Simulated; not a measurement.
# Phonon calculation of LaOF

LaOF (6 atoms in the cell), computed with DFT PBE, scalar-relativistic, plane waves, PAW, no spin polarisation.

The structure was built on a prototype by a generator; it need not be a known phase. It belongs to a series of runs on one base structure; here: dielectric tensors at the zone centre, without U.

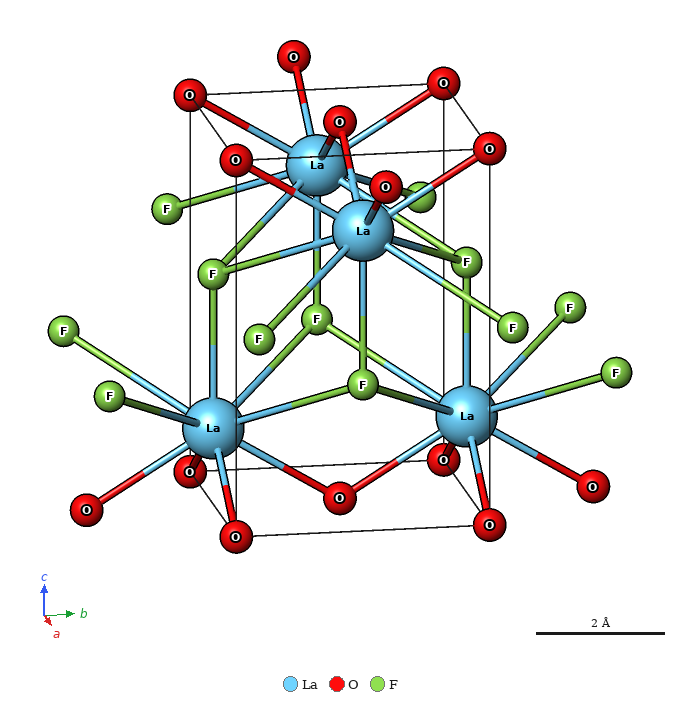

**Figure 1.** The structure as given in the input (ball-and-stick view of the cell of the calculation, seen slightly off an axis; bonded neighbours outside the cell are drawn too). An atom can appear more than once, as a periodic image.

Summary

| quantity | value |
| --- | --- |
| outcome | converged |
| space group (tolerance 0.01 Å) | P4/nmm (129) |
| electrons treated | 48 |
| free energy | −15263.8603 eV |
| Fermi energy | 7.371 eV |
| gap on the k-point mesh | 4.48 eV |
| ε∞ (xx, yy, zz) | 3.72, 3.72, 3.33 |
| hardware | 8 threads of Arm Neoverse V2, 24 GiB of memory available, shared host |
| wall time | 20 s (CPU time 2.2 min) |
| peak memory | 0.85 GiB |

Input file
```yaml
crystal:
  lattice:
    - [4.0425957258, 0.0, 0.0]
    - [0.0, 4.0425957258, 0.0]
    - [0.0, 0.0, 6.1145146778]
  atoms:
    - { symbol: La, position: [0.5, 0.0, 0.2019843284] }
    - { symbol: La, position: [0.0, 0.5, 0.7980156716] }
    - { symbol: O, position: [0.0, 0.0, 0.0] }
    - { symbol: O, position: [0.5, 0.5, 0.0] }
    - { symbol: F, position: [0.5, 0.0, 0.6110619914] }
    - { symbol: F, position: [0.0, 0.5, 0.3889380086] }
basis:
  ecutwfc: 420
kpoints:
  mp_grid: { grid: [4, 4, 4] }
hamiltonian:
  xc: pbe
scf:
  occupations: { method: fixed }
output: {}
phonons:
  method: dfpt
  dielectric: true
  rigid_motions: translations
```

Run as:
```bash
dft run input.yaml --threads 8 --pin off --max-ram 14336MiB --backend cpu --events-out ev --progress --plain --runs-dir out
```

The program's output
```
Engine: dft, aarch64-unknown-linux-gnu
Pseudopotentials: kind: paw
Pseudopotential: La, paw, valence charge 11, recommended cutoff 420 eV (normal), La.paw
Pseudopotential: O, paw, valence charge 6, recommended cutoff 420 eV (normal), O.paw
Pseudopotential: F, paw, valence charge 7, recommended cutoff 420 eV (normal), F.paw
Functional definition: PBE
  parameter kappa = 0.804
  parameter beta = 0.06672455060314922
  exchange = pbe_x(kappa = kappa, mu = beta*pi^2/3)
  correlation = pbe_c(beta = beta)
Crystal: 6 atoms, lattice volume = 99.927 Å³
Basis set: ecut = 420 eV, 1973 PW (Γ), exchange–correlation on 60×60×90 points (8 copies of the dense FFT grid, shifted against one another)
Bands: 30, of which v1, the nominal top of the filled ones, is band 24 counted from 1 (23 counted from 0)
Symmetry: 16 space group operations
k-points: 30 of 64 (irreducible under 2 space group operations, time reversal used)
Non-local potential: La, projectors of the file, l = 0: 3, l = 1: 2, l = 2: 2, l = 3: 3
Non-local potential: O, projectors of the file, l = 0: 2, l = 1: 2, l = 2: 1
Non-local potential: F, projectors of the file, l = 0: 2, l = 1: 2, l = 2: 1
PAW form: soft (Blöchl's): semilocal exchange-correlation on the pseudo side does not see the compensation charge
PAW one-centre angular grid: La, 590 points (default); XC on 64 Gauss nodes
PAW one-centre angular grid: O, 110 points (default); XC on 64 Gauss nodes
PAW one-centre angular grid: F, 110 points (default); XC on 64 Gauss nodes
Initial density: superposition of atomic densities (neutral atoms: chi_scale 0, normalization atom), corrected by the library's trained network
Initial wavefunctions: pseudopotential atomic-orbital guess
Functional: x = pbe(κ = 0.804, μ = 0.2195149727645171), c = pbe(β = 0.06672455060314922)
SCF iter   1: F=—  HF=-15263.859454 eV  |F-HF|=—  |Δ(HF+E_count)|=         —  Δρ=2.49e-3  dr2=6.81e-3  ethr=1.77e-3  ⟨swp⟩=4.2  Hψ=3539  notcnv=0  defer=70
preconditioner: auto → Resta (q_TF=auto, 2.414 Å⁻¹)  ε∞=4.6  [insulator: Δε(μ)=4.512 eV  Ē_g=12.984 eV  n_scr=20 (ndim 8)  ℏωp=24.6 eV  f_vac=0.038  ε∞_Penn≈4.6]
SCF iter   2: F=—  HF=-15263.859767 eV  |F-HF|=—  |Δ(HF+E_count)|=   3.13e-4  Δρ=1.27e-3  dr2=1.54e-3  ethr=1.42e-5  ⟨swp⟩=3.9  Hψ=2018  notcnv=0  defer=118
SCF iter   3: F=—  HF=-15263.860288 eV  |F-HF|=—  |Δ(HF+E_count)|=   5.21e-4  Δρ=6.83e-4  dr2=5.22e-4  ethr=3.21e-6  ⟨swp⟩=3.2  Hψ=1649  notcnv=0  defer=119
SCF iter   4: F=—  HF=-15263.860256 eV  |F-HF|=—  |Δ(HF+E_count)|=   3.22e-5  Δρ=1.95e-4  dr2=5.35e-5  ethr=1.09e-6  ⟨swp⟩=2.1  Hψ=1300  notcnv=0  defer=118
SCF iter   5: F=—  HF=-15263.860268 eV  |F-HF|=—  |Δ(HF+E_count)|=   1.26e-5  Δρ=1.45e-4  dr2=1.65e-5  ethr=1.11e-7  ⟨swp⟩=2.3  Hψ=1500  notcnv=0  defer=96
SCF iter   6: F=—  HF=-15263.860267 eV  |F-HF|=—  |Δ(HF+E_count)|=   1.40e-6  Δρ=3.86e-5  dr2=1.31e-6  ethr=3.43e-8  ⟨swp⟩=2.0  Hψ=1543  notcnv=0  defer=83
SCF iter   7: F=—  HF=-15263.860268 eV  |F-HF|=—  |Δ(HF+E_count)|=   1.72e-6  Δρ=8.91e-6  dr2=7.07e-8  ethr=2.72e-9  ⟨swp⟩=2.0  Hψ=1524  notcnv=0  defer=57
SCF iter   8: F=—  HF=-15263.860269 eV  |F-HF|=—  |Δ(HF+E_count)|=   1.56e-7  Δρ=2.07e-6  dr2=3.92e-9  ethr=1.47e-10  ⟨swp⟩=2.0  Hψ=1478  notcnv=0  defer=57
SCF iter   9: F=—  HF=-15263.860269 eV  |F-HF|=—  |Δ(HF+E_count)|=   1.20e-8  Δρ=4.01e-7  dr2=1.67e-10  ethr=8.17e-12  ⟨swp⟩=2.0  Hψ=1538  notcnv=0  defer=57
SCF iter  10: F=-15263.860269 eV  HF=-15263.860269 eV  |F-HF|=1.46e-11  |Δ(HF+E_count)|=  5.91e-10  Δρ=8.86e-8  dr2=7.50e-12  ethr=1.00e-12  ⟨swp⟩=13.3  Hψ=6064  notcnv=0
SCF 1 converged in 10 iterations: F = -15263.860269 eV  dr2 = 7.50e-12
  greatest PAW one-centre occupation: 0.973 electrons in one spin orbital (limit 2), on the La atom at site 1 (counted from 0), in its partial waves of l = 0
DFPT response loops at Γ: preconditioner auto → Resta (q_TF=auto, 2.414 Å⁻¹)  ε∞=3.7 (no band partly filled); β = 1.00, the filter's whole step (`scf.mixing.beta` (0.50) is not read by the response loops at its default; to damp them type it under 1.00, their step now; it binds the ground state too); Broyden in place of MSR1
── the response to a field inside a basis, on 4×4×4 k-points: an SCF that follows is theirs, and a resumed run solves both again ──
Bands: 25, of which v1, the nominal top of the filled ones, is band 24 counted from 1 (23 counted from 0)
k-points: 6 of 64
Initial density: handed on by an earlier stage of this run
Initial wavefunctions: pseudopotential atomic-orbital guess (no wavefunctions were taken with the density)
Eigensolver: Dense (6 Hₖ)
SCF iter   1: F=—  HF=-15263.829942 eV  |F-HF|=—  |Δ(HF+E_count)|=         —  Δρ=4.64e-4  dr2=5.21e-5  ethr=1.00e-1
preconditioner: auto → Resta (q_TF=auto, 2.414 Å⁻¹)  ε∞=4.7  [insulator: Δε(μ)=4.753 eV  Ē_g=12.842 eV  n_scr=20 (ndim 8)  ℏωp=24.6 eV  f_vac=0.040  ε∞_Penn≈4.7]
SCF iter   2: F=—  HF=-15263.829945 eV  |F-HF|=—  |Δ(HF+E_count)|=   2.69e-6  Δρ=1.72e-4  dr2=1.61e-5  ethr=1.09e-7
SCF iter   3: F=—  HF=-15263.829947 eV  |F-HF|=—  |Δ(HF+E_count)|=   2.66e-6  Δρ=9.57e-5  dr2=2.50e-6  ethr=3.35e-8
SCF iter   4: F=—  HF=-15263.829949 eV  |F-HF|=—  |Δ(HF+E_count)|=   1.41e-6  Δρ=1.49e-5  dr2=1.59e-7  ethr=5.22e-9
SCF iter   5: F=-15263.829949 eV  HF=-15263.829949 eV  |F-HF|=3.20e-10  |Δ(HF+E_count)|=   1.94e-8  Δρ=4.64e-6  dr2=1.66e-8  ethr=3.32e-10
SCF 1 converged in 5 iterations: F = -15263.829949 eV  dr2 = 1.66e-8
DFPT response loops at Γ: preconditioner auto → none (the input reference at scf.mixing.eps_inf says where Resta's filter doesn't serve); β = 0.50; Broyden in place of MSR1
SCF converged after 10 iterations
Free energy (F): -15263.860269 eV
Harris-Foulkes:  -15263.860269 eV  (|F-HF|=1.46e-11)
Internal energy: -15263.860269 eV  (E = F + TS)
E sigma→0 (E₀):  -15263.860269 eV
Fermi energy:    7.371151 eV
--- Per-component energies (eV) ---
  E_band       = -110.597643
  E_kinetic    = 1148.257651
  E_local      = -2516.552065  (includes V_loc(G=0)·N_el)
  E_nonlocal   = 434.587545
  E_hartree    = 922.902500
  E_xc         = -588.559024
  E_vxc        = -691.275105  (∫ρ·V_xc dr)
  E_paw        = -11550.478774  (= ΣΔE_a)
  E_vpaw       = -331.429620  (= ΣTr[D̂ρ^β])
  E_aug_tail   = 0.008989  (compensation charges beyond the density's cutoff)
  E_ewald      = -3114.027089
  E_smearing   = -0.000000  (= −TS)
  E_closure    = -0.000000  (closes the sum)
  Σ components = -15263.860269   (vs F -15263.860269, Δ=0.00e0)
--- Band table (eV; the first three rows and the last of 30) ---
  k-point 0: bands = ["-22.3447", "-22.1118", "-13.5731", "-13.3822", "-9.3525", "-8.0063", "-6.1738", "-6.1738", "-5.6715", "-5.6715", "-5.6706", "-4.2094", "4.6165", "4.6165", "4.6456", "4.7238", "5.3270", "5.3270", "5.4077", "5.8013", "5.8013", "5.9428", "7.0966", "7.0966", "11.8506", "11.9779", "12.4011", "12.4984", "12.6519", "12.6519"]
  k-point 1: bands = ["-22.3349", "-22.1219", "-13.5744", "-13.3891", "-9.3394", "-8.0062", "-6.1577", "-6.1577", "-5.6900", "-5.6900", "-5.6229", "-4.2454", "4.2550", "4.6266", "4.6266", "4.9732", "5.3518", "5.3518", "5.3932", "5.7393", "5.7393", "5.9807", "7.1490", "7.1490", "11.9879", "12.1181", "12.4083", "12.4516", "12.6134", "12.6491"]
  k-point 2: bands = ["-22.3242", "-22.1331", "-13.5752", "-13.3965", "-9.3260", "-8.0061", "-6.1403", "-6.1403", "-5.7100", "-5.7100", "-5.5733", "-4.2834", "4.0550", "4.6411", "4.6411", "5.0230", "5.3570", "5.3570", "5.3784", "5.6979", "5.6979", "6.0269", "7.1948", "7.1948", "12.1859", "12.3422", "12.3460", "12.4165", "12.4756", "12.6666"]
  k-point 29: bands = ["-22.1300", "-22.1300", "-13.4741", "-13.4741", "-9.7429", "-9.7429", "-6.1032", "-6.1032", "-5.9713", "-5.9713", "-3.9306", "-3.9306", "4.1658", "4.1658", "4.3824", "4.3824", "5.4018", "5.4018", "6.5252", "6.5252", "6.7998", "6.7998", "7.0742", "7.0742", "12.4164", "12.4164", "12.4704", "12.4704", "12.5814", "12.5814"]
--- Phonons (Γ-DFPT): 6 representative perturbations + reference, on 30 of 64 k-points (Σ response iterations 21) ---
  k mesh reduced under 2 symmetry operations, with k and −k counted as one. Each operation leaves every solved perturbation unchanged. A smaller set is not considered because the run solves the response to a homogeneous field
  ASR residual: 1.294e-4 → 0.000e0 eV/Å²; symmetrization residual: 3.542e-6 eV/Å²
  ASR residual per site (eV/Å²): 1.29e-4 1.29e-4 2.14e-5 2.14e-5 4.41e-5 4.41e-5
  Γ frequencies (cm⁻¹): -58.95 -58.95 0.00 0.00 0.00 82.45 82.45 160.43 160.43 205.85 216.68 235.05 303.09 312.34 312.34 438.33 438.33 480.45
  ε∞ (high-frequency dielectric tensor):
        3.719834     0.000000     0.000000
        0.000000     3.719834     0.000000
        0.000000     0.000000     3.329385
  softest optical mode at Γ: -58.95 cm⁻¹; the repairs (sum rule, projections) moved no ω² at Γ by more than (1.31 cm⁻¹)²
  Born effective charges Z* (e; rows j = field, columns β = displacement):
    site 0:
         4.06273    0.00000    0.00000
         0.00000    4.06273    0.00000
         0.00000    0.00000    3.69040
    site 1:
         4.06273    0.00000   -0.00000
         0.00000    4.06273   -0.00000
        -0.00000   -0.00000    3.69040
    site 2:
        -2.88376   -0.00000   -0.00000
        -0.00000   -2.88376    0.00000
        -0.00000   -0.00000   -1.75190
    site 3:
        -2.88376   -0.00000    0.00000
        -0.00000   -2.88376   -0.00000
         0.00000    0.00000   -1.75190
    site 4:
        -1.17897   -0.00000   -0.00000
         0.00000   -1.17897   -0.00000
         0.00000   -0.00000   -1.93850
    site 5:
        -1.17897    0.00000    0.00000
         0.00000   -1.17897   -0.00000
        -0.00000    0.00000   -1.93850
  Z* charge neutrality: 7.629e-3 e pre-enforcement
  solved inside a basis spanned on kpoints, on 4×4×4 k-points, its susceptibility summed on 8×8×6: ε∞ is read to err by 1.0e-2, Z* by 2.1e-2 e (field_mesh: kpoints solves on kpoints); Z* is corrected for what the basis lacks
  optical modes at Γ without the LO–TO term, one row a degenerate level:
      ω (cm⁻¹)  modes    IR ((D/Å)²/amu)
        -58.95      2            11.0877
         82.45      2             0.0000
        160.43      2             0.0000
        205.85      1            17.5736
        216.68      1             0.0000
        235.05      1             0.0000
        303.09      1             0.0000
        312.34      2            54.5973
        438.33      2             0.0000
        480.45      1             4.9284
  optical modes at Γ + LO–TO along q̂ = [1.0000, 0.0000, 0.0000]:
      ω (cm⁻¹)  modes    IR ((D/Å)²/amu)
        -58.95      1             5.5438
         82.45      2             0.0000
         89.94      1             0.6769
        160.43      2             0.0000
        205.85      1            17.5736
        216.68      1             0.0000
        235.05      1             0.0000
        303.09      1             0.0000
        312.34      1            27.2986
        438.33      2             0.0000
        480.45      1             4.9284
        523.87      1            32.1655
  optical modes at Γ + LO–TO along q̂ = [0.0000, 1.0000, 0.0000]:
      ω (cm⁻¹)  modes    IR ((D/Å)²/amu)
        -58.95      1             5.5438
         82.45      2             0.0000
         89.94      1             0.6769
        160.43      2             0.0000
        205.85      1            17.5736
        216.68      1             0.0000
        235.05      1             0.0000
        303.09      1             0.0000
        312.34      1            27.2986
        438.33      2             0.0000
        480.45      1             4.9284
        523.87      1            32.1655
  optical modes at Γ + LO–TO along q̂ = [0.0000, 0.0000, 1.0000]:
      ω (cm⁻¹)  modes    IR ((D/Å)²/amu)
        -58.95      2            11.0877
         82.45      2             0.0000
        160.43      2             0.0000
        216.68      1             0.0000
        235.05      1             0.0000
        303.09      1             0.0000
        312.34      2            54.5973
        358.42      1             8.5634
        438.33      2             0.0000
        537.59      1            13.9386
```

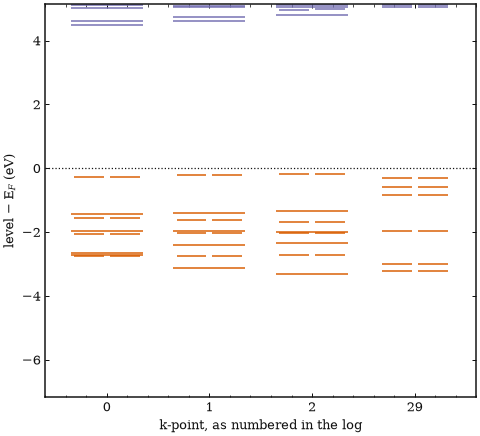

**Figure 2.** Kohn–Sham levels near the Fermi level (dotted) at the few k-points that the log prints; levels within 0.02 eV of each other stand side by side. Among these points the highest filled and lowest empty levels are 4.66 eV apart; the gap on the full mesh, 4.48 eV, has an edge at a point that isn't printed.
